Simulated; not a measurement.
# The potential step between two gates: 2H-WSe2 3 layers, 2H (AA')

Two oppositely charged gates put a neutral stack in a displacement field D. The voltage between them is D/ε₀ times an electrical distance, shorter than the real one because the stack screens.

How it was computed: unnamed code, plane waves with PAW datasets (the program's set soft_1), PBE-D3(BJ); isolated slab, charged sheets 5 Å from the outer atoms behind model barriers, atoms held. Voltages count from the uncharged case.

```tsv
run	D/ε₀ (V/nm)	step in an electron's potential, upper less lower gate (eV)
run 1	−1.810	−1.703
run 2	0.000	0.000
run 3	0.905	0.852
run 4	1.810	1.703
run 5	2.714	2.554
run 6	3.619	?
```

**Question.** What value belongs in the row marked “?”, and how far can the other rows tell?

A least-squares line through the 5 rows shown has slope 0.9410 and intercept 0.0001; no row lies more than 0.001 eV off it. The size of the slope, 0.941 nm, is the electrical distance; the sheets are 2.617 nm apart, and screening reaches beyond the outer atoms. At 3.619 it gives 0.9410 × 3.619 + 0.0001 = 3.406 eV, beyond the rows fitted. Rounding and scatter of the rows alone allow about ±0.001 eV there.

The run itself gives 3.404 eV: a miss of −0.002 eV, or 0.1 % of the value. Screening stays linear to within 1 % over this range.

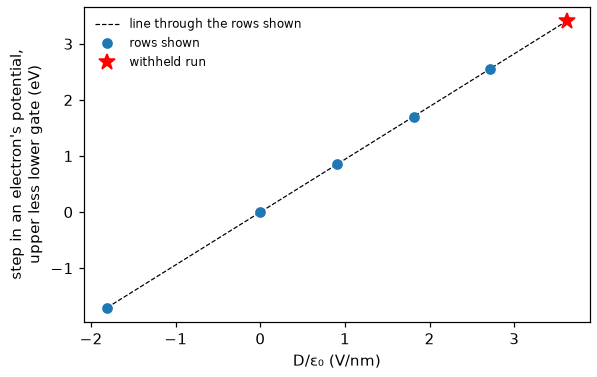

The fit and the withheld run.

**Limits.** The gates are model sheets, not atoms. Spin-orbit coupling is left out, which changes the bands of elements this heavy.

Wall times in the study that this comes from, which may hold more runs than are used here (PBE-D3(BJ), WSe2, 9 atoms, cutoff 420 eV), all on 4 threads of Arm Neoverse V1, shared host:

| run | k-mesh | runs | wall time |
| --- | --- | --- | --- |
| cell relaxation | 12×12×1 | 1 | 6.3 min |
| SCF, bands and DOS | 24×24×1 | 3 | 3.8 to 4.2 min each |
| SCF and bands | 24×24×1 | 3 | 3.9 to 4 min each |

[Logs are printed without paths, hosts, clocks, repeated set-up lines and the standing remarks that a program may print on its own settings, such as how far it seeks lower states.]
